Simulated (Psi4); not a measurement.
**N2O: single-point calculation**

System: N2O, SMILES N#[N+][O-].
Method: CCSD(T)/aug-cc-pVDZ, RHF (Psi4 1.11).

The geometry comes from this level: PBE0-D4/def2-TZVP.

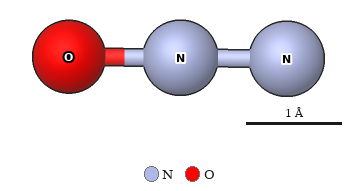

*The input geometry (ball-and-stick view, seen at a tilt).*

Bond lengths as drawn: N–N 1.12 Å and N–O 1.17 Å.

Input file (calc.dat):
```
memory 1600 MB

molecule {
  0 1
  N     -0.511700     1.001300    -0.167900
  N     -0.008400     0.016500    -0.002800
  O      0.520100    -1.017800     0.170700
  symmetry c1
}

set basis aug-cc-pVDZ
set puream true
set scf_type df
set num_frozen_docc 3
set df_basis_scf def2-universal-jkfit

e = energy("ccsd(t)")
```

Machine: 1 thread of AMD EPYC (Zen 3), 64 GiB of memory available, shared host.

Launch command:
```bash
psi4 calc.dat calc.out -n 1
```

The program's output:
```
Psi4 1.11 release

   => Loading Basis Set <=

    Name: AUG-CC-PVDZ
    Role: ORBITAL
    Keyword: BASIS

         ---------------------------------------------------------
                                   SCF
                              RHF Reference
                        1 Threads,   1525 MiB Core
         ---------------------------------------------------------

  ==> Geometry <==

    Molecular point group: c1
    Full point group: C1v

    Geometry (in Angstrom), charge = 0, multiplicity = 1:

       Center              X                  Y                   Z               Mass
    ------------   -----------------  -----------------  -----------------  -----------------
         N            0.000031681980     0.000038850895     1.189253039876    14.003074004430
         N            0.000031681980     0.000038850895     0.071040206825    14.003074004430
         O           -0.000055473270    -0.000068025616    -1.103349409521    15.994914619570

  Running in c1 symmetry.

  Rotational constants: A = 391308416.38907  B =      0.42843  C =      0.42843 [cm^-1]
  Rotational constants: A = 11731131198536.79297  B =  12844.01759  C =  12844.01758 [MHz]
  Nuclear repulsion =   61.347861729966489

  Charge       = 0
  Multiplicity = 1
  Electrons    = 22
  Nalpha       = 11
  Nbeta        = 11

  ==> Algorithm <==

  SCF Algorithm Type is DF.
  DIIS enabled.
  MOM disabled.
  Fractional occupation disabled.
  Guess Type is SAD.
  Energy threshold   = 1.00e-08
  Density threshold  = 1.00e-08
  Integral threshold = 1.00e-12

  ==> Primary Basis <==

  Basis Set: AUG-CC-PVDZ
    Blend: AUG-CC-PVDZ
    Number of shells: 27
    Number of basis functions: 69
    Number of Cartesian functions: 75
    Spherical Harmonics?: true
    Max angular momentum: 2

   => Loading Basis Set <=

    Name: DEF2-UNIVERSAL-JKFIT
    Role: JKFIT
    Keyword: DF_BASIS_SCF

  ==> Integral Setup <==

  DFHelper Memory: AOs need 0.010 GiB; user supplied 1.118 GiB.
  SCF_SUBTYPE=INCORE selected. In-core MEM_DF algorithm will be used.
  Using in-core AOs.

  ==> MemDFJK: Density-Fitted J/K Matrices <==

    J tasked:                   Yes
    K tasked:                   Yes
    wK tasked:                   No
    Memory [MiB]:              1144
    Algorithm:                 Core
    Schwarz Cutoff:           1E-12
    Mask sparsity (%):       0.0000
    Fitting Condition:        1E-10

   => Auxiliary Basis Set <=

  Basis Set: DEF2-UNIVERSAL-JKFIT
    Blend: DEF2-UNIVERSAL-JKFIT
    Number of shells: 75
    Number of basis functions: 231
    Number of Cartesian functions: 279
    Spherical Harmonics?: true
    Max angular momentum: 4

  Minimum eigenvalue in the overlap matrix is 9.1209597819E-05.
  Reciprocal condition number of the overlap matrix is 1.6593457958E-05.
    Using symmetric orthogonalization.

  ==> Pre-Iterations <==

  SCF Guess: Superposition of Atomic Densities via on-the-fly atomic UHF (no occupation information).

   -------------------------
    Irrep   Nso     Nmo
   -------------------------
     A         69      69
   -------------------------
    Total      69      69
   -------------------------

  ==> Iterations <==

                           Total Energy        Delta E     RMS |[F,P]|

   @DF-RHF iter SAD:  -183.10012435442752   -1.83100e+02   0.00000e+00
   @DF-RHF iter   1:  -183.63625949487073   -5.36135e-01   6.37631e-03 ADIIS/DIIS
   @DF-RHF iter   2:  -183.66847030071523   -3.22108e-02   4.98881e-03 ADIIS/DIIS
   @DF-RHF iter   3:  -183.71000289594474   -4.15326e-02   5.75399e-04 ADIIS/DIIS
   @DF-RHF iter   4:  -183.71079716345167   -7.94268e-04   4.06908e-04 ADIIS/DIIS
   @DF-RHF iter   5:  -183.71114031959985   -3.43156e-04   8.18342e-05 DIIS
   @DF-RHF iter   6:  -183.71118458768819   -4.42681e-05   2.27352e-05 DIIS
   @DF-RHF iter   7:  -183.71118706444753   -2.47676e-06   4.46400e-06 DIIS
   @DF-RHF iter   8:  -183.71118711949734   -5.50498e-08   4.69455e-07 DIIS
   @DF-RHF iter   9:  -183.71118712034419   -8.46853e-10   1.10127e-07 DIIS
   @DF-RHF iter  10:  -183.71118712039120   -4.70095e-11   2.19797e-08 DIIS
   @DF-RHF iter  11:  -183.71118712039333   -2.13163e-12   2.46792e-09 DIIS
  Energy and wave function converged.

  ==> Post-Iterations <==

    Orbital Energies [Eh]
    ---------------------

    Doubly Occupied:

       1A    -20.667775     2A    -15.855469     3A    -15.706693
       4A     -1.629816     5A     -1.437423     6A     -0.836159
       7A     -0.769747     8A     -0.769747     9A     -0.698203
      10A     -0.493046    11A     -0.493046

    Virtual:

      12A      0.079875    13A      0.103892    14A      0.119951
      15A      0.119951    16A      0.169846    17A      0.169846
      18A      0.182260    19A      0.214212    20A      0.214212
      21A      0.266552    22A      0.293893    23A      0.293893
      24A      0.344547    25A      0.355453    26A      0.506737
      27A      0.551346    28A      0.551346    29A      0.674934
      30A      0.800952    31A      0.800952    32A      0.813879
      33A      0.869309    34A      0.869309    35A      0.909934
      36A      0.909934    37A      0.997441    38A      1.112675
      39A      1.136075    40A      1.136075    41A      1.179609
      42A      1.179609    43A      1.250116    44A      1.250116
      45A      1.354941    46A      1.460685    47A      1.460685
      48A      1.492383    49A      1.791225    50A      2.079567
      51A      2.079567    52A      2.189716    53A      2.189716
      54A      2.229075    55A      2.229075    56A      2.362889
      57A      2.589945    58A      2.589945    59A      2.991072
      60A      3.041253    61A      3.041253    62A      3.192682
      63A      3.468598    64A      3.588533    65A      3.588533
      66A      3.816562    67A      3.984242    68A      3.984242
      69A      4.473016

    Final Occupation by Irrep:
              A
    DOCC [    11 ]
    NA   [    11 ]
    NB   [    11 ]

  @DF-RHF Final Energy:  -183.71118712039333

   => Energetics <=

    Nuclear Repulsion Energy =             61.3478617299664890
    One-Electron Energy =                -371.4038456673457631
    Two-Electron Energy =                 126.3447968169859337
    Total Energy =                       -183.7111871203933333

Computation Completed

Properties will be evaluated at   0.000000,   0.000000,   0.000000 [a0]

Properties computed using the SCF density matrix

 Multipole Moments:

 ------------------------------------------------------------------------------------
     Multipole            Electronic (a.u.)      Nuclear  (a.u.)        Total (a.u.)
 ------------------------------------------------------------------------------------

 L = 1.  Multiply by 2.5417464519 to convert [e a0] to [Debye]
 Dipole X            :          0.0000343           -0.0000005            0.0000338
 Dipole Y            :          0.0000420           -0.0000006            0.0000415
 Dipole Z            :          0.2381888           -0.0089621            0.2292267
 Magnitude           :                                                    0.2292267

 ------------------------------------------------------------------------------------

	total time  =          0 seconds =       0.00 minutes
 MINTS: Wrapper to libmints.

   Calculation information:
      Number of threads:                 1
      Number of atoms:                   3
      Number of AO shells:              27
      Number of SO shells:              27
      Number of primitives:             75
      Number of atomic orbitals:        75
      Number of basis functions:        69

      Number of irreps:                  1
      Integral cutoff                 1.00e-12
      Number of functions per irrep: [  69 ]

 OEINTS: Overlap, kinetic, potential, dipole, and quadrupole integrals
         stored in file 35.

      Computing two-electron integrals...done
      Computed 2241281 non-zero two-electron integrals.
        Stored in file 33.

	Wfn Parameters:
	--------------------
	Wavefunction         = CCSD_T
	Number of irreps     = 1
	Number of MOs        = 69
	Number of active MOs = 66
	AO-Basis             = NONE
	Semicanonical        = false
	Reference            = RHF
	Print Level          = 1

	IRREP	# MOs	# FZDC	# DOCC	# SOCC	# VIRT	# FZVR
	-----	-----	------	------	------	------	------
	 A	   69	    3	    8	    0	    58	    0
	Transforming integrals...
	IWL integrals will be deleted.
	(OO|OO)...
	Presorting SO-basis two-electron integrals.
	Sorting File: SO Ints (nn|nn) nbuckets = 1
	Constructing frozen core operators
	Starting first half-transformation.
	Sorting half-transformed integrals.
	First half integral transformation complete.
	Starting second half-transformation.
	Two-electron integral transformation complete.
	(OO|OV)...
	Starting second half-transformation.
	Two-electron integral transformation complete.
	(OO|VV)...
	Starting second half-transformation.
	Two-electron integral transformation complete.
	(OV|OO)...
	Starting first half-transformation.
	Sorting half-transformed integrals.
	First half integral transformation complete.
	Starting second half-transformation.
	Two-electron integral transformation complete.
	(OV|OV)...
	Starting second half-transformation.
	Two-electron integral transformation complete.
	(OV|VV)...
	Starting second half-transformation.
	Two-electron integral transformation complete.
	(VV|OO)...
	Starting first half-transformation.
	Sorting half-transformed integrals.
	First half integral transformation complete.
	Starting second half-transformation.
	Two-electron integral transformation complete.
	(VV|OV)...
	Starting second half-transformation.
	Two-electron integral transformation complete.
	(VV|VV)...
	Starting second half-transformation.
	Two-electron integral transformation complete.
	Frozen core energy     =   -177.64577522430133

	Size of irrep 0 of <ab|cd> integrals:     11.316 (MW) /     90.532 (MB)
	Total:                                    11.316 (MW) /     90.532 (MB)

	Size of irrep 0 of <ia|bc> integrals:      1.561 (MW) /     12.487 (MB)
	Total:                                     1.561 (MW) /     12.487 (MB)

	Size of irrep 0 of tijab amplitudes:       0.215 (MW) /      1.722 (MB)
	Total:                                     0.215 (MW) /      1.722 (MB)

	Nuclear Rep. energy          =     61.34786172996649
	SCF energy                   =   -183.71118712039333
	One-electron energy          =   -120.57216832991925
	Two-electron energy          =     53.15876941089381
	Reference energy             =   -183.71131241336028

	total time  =          3 seconds =       0.05 minutes
            **************************
            *                        *
            *        CCENERGY        *
            *                        *
            **************************

    Nuclear Rep. energy (wfn)     =   61.347861729966489
    SCF energy          (wfn)     = -183.711187120393333
    Reference energy    (file100) = -183.711312413360275

    Input parameters:
    -----------------
    Wave function   =     CCSD_T
    Reference wfn   =     RHF
    Brueckner       =     No
    Memory (Mbytes) =     1600.0
    Maxiter         =     50
    R_Convergence   =     1.0e-07
    E_Convergence   =     1.0e-06
    Restart         =     Yes
    DIIS            =     Yes
    AO Basis        =     NONE
    ABCD            =     NEW
    Cache Level     =     2
    Cache Type      =     LOW
    Print Level     =     1
    Num. of threads =     1
    # Amps to Print =     10
    Print MP2 Amps? =     No
    Analyze T2 Amps =     No
    Print Pair Ener =     No
    Local CC        =     No
    SCS-MP2         =     False
    SCSN-MP2        =     False
    SCS-CCSD        =     False

MP2 correlation energy -0.5424860804665165
                Solving CC Amplitude Equations
                ------------------------------
  Iter             Energy              RMS        T1Diag      D1Diag    New D1Diag    D2Diag
  ----     ---------------------    ---------   ----------  ----------  ----------   --------
     0        -0.542486080466516    0.000e+00    0.000000    0.000000    0.000000    0.179229
     1        -0.502629378350279    9.983e-02    0.018138    0.044568    0.044568    0.156588
     2        -0.523424302783695    5.205e-02    0.014941    0.034364    0.034364    0.172091
     3        -0.529183997133960    1.594e-02    0.017828    0.042646    0.042646    0.178264
     4        -0.529695604054754    5.386e-03    0.018916    0.045038    0.045038    0.180650
     5        -0.529757586940809    2.016e-03    0.019242    0.046030    0.046030    0.181425
     6        -0.529827226113960    5.907e-04    0.019372    0.046422    0.046422    0.181634
     7        -0.529808128708089    1.809e-04    0.019382    0.046471    0.046471    0.181600
     8        -0.529806442715754    5.082e-05    0.019390    0.046495    0.046495    0.181596
     9        -0.529807255485709    1.678e-05    0.019391    0.046501    0.046501    0.181594
    10        -0.529805594400013    6.937e-06    0.019392    0.046504    0.046504    0.181591
    11        -0.529806027200117    1.916e-06    0.019392    0.046504    0.046504    0.181592
    12        -0.529805894446053    8.698e-07    0.019393    0.046505    0.046505    0.181591
    13        -0.529805897221928    2.182e-07    0.019393    0.046505    0.046505    0.181591
    14        -0.529805897991805    9.836e-08    0.019393    0.046505    0.046505    0.181591

    Iterations converged.

    Largest TIA Amplitudes:
              4   3        -0.0221068044
              3   2        -0.0221068041
              4   5        -0.0217630460
              3   4        -0.0217630396
              6   5         0.0213161867
              7   4         0.0213161822
              6  27         0.0148205716
              7  28         0.0148205694
              5  12        -0.0139250194
              7   2         0.0137069397

    Largest TIjAb Amplitudes:
      6   6   5   5        -0.0384334315
      7   7   4   4        -0.0384334127
      6   6   3   5        -0.0314905226
      6   6   5   3        -0.0314905226
      7   7   2   4        -0.0314905149
      7   7   4   2        -0.0314905149
      7   7   2   2        -0.0280864332
      6   6   3   3        -0.0280864325
      2   2  14  14        -0.0270563065
      6   7   5   4        -0.0264972911

    SCF energy       (wfn)                    = -183.711187120393333
    Reference energy (file100)                = -183.711312413360275

    Opposite-spin MP2 correlation energy      =   -0.389507951710861
    Same-spin MP2 correlation energy          =   -0.152978128755655
    Singles MP2 correlation energy            =   -0.000000000000000
    MP2 correlation energy                    =   -0.542486080466516
      * MP2 total energy                      = -184.253798493826793

    Opposite-spin CCSD correlation energy     =   -0.403852713939643
    Same-spin CCSD correlation energy         =   -0.125953184052159
    Singles CCSD correlation energy           =    0.000000000000000
    CCSD correlation energy                   =   -0.529805897991805
      * CCSD total energy                     = -184.241118311352068

            **************************
            *                        *
            *        CCTRIPLES       *
            *                        *
            **************************

    Wave function   =    CCSD_T
    Reference wfn   =      RHF

    Nuclear Rep. energy (wfn)                =   61.347861729966489
    SCF energy          (wfn)                = -183.711187120393333
    Reference energy    (file100)            = -183.711312413360275
    CCSD energy         (file100)            =   -0.529805897991805
    Total CCSD energy   (file100)            = -184.241118311352068

    Number of ijk index combinations:              120
    Approx. words needed per explicit thread:          780448
    Number of threads for explicit ijk threading:    1

    MKL num_threads set to 1 for explicit threading.

    (T) energy                                =   -0.026326235981117
      * CCSD(T) total energy                  = -184.267444547333184

    Psi4 run time: 0:00:13.70
```

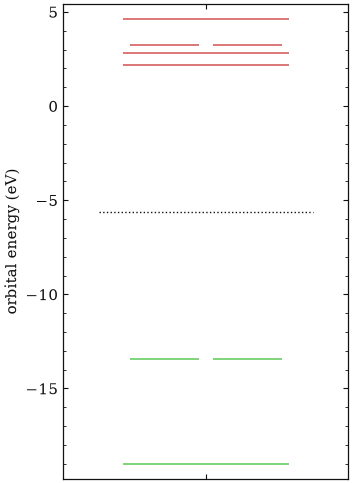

*Orbital energies near the frontier (SCF reference); the dotted line parts filled from empty levels, and levels within 0.02 eV of each other stand side by side.*

Highest filled −13.42 eV, lowest empty 2.17 eV, 15.59 eV apart.

Key numbers:

```json
{"quantity": "outcome", "value": "converged"}
{"quantity": "total energy", "value": "−184.267445 hartree"}
{"quantity": "SCF energy", "value": "−183.711187 hartree"}
{"quantity": "MP2 energy", "value": "−184.253798 hartree"}
{"quantity": "CCSD energy", "value": "−184.241118 hartree"}
{"quantity": "correlation energy", "value": "−0.556132 hartree"}
{"quantity": "(T) correction", "value": "−0.026326 hartree"}
{"quantity": "basis functions", "value": "69"}
{"quantity": "T1 diagnostic", "value": "0.019"}
{"quantity": "HOMO of the SCF reference", "value": "−13.42 eV"}
{"quantity": "LUMO of the SCF reference", "value": "2.17 eV"}
{"quantity": "wall time", "value": "15 s"}
{"quantity": "peak memory", "value": "0.38 GiB"}
```
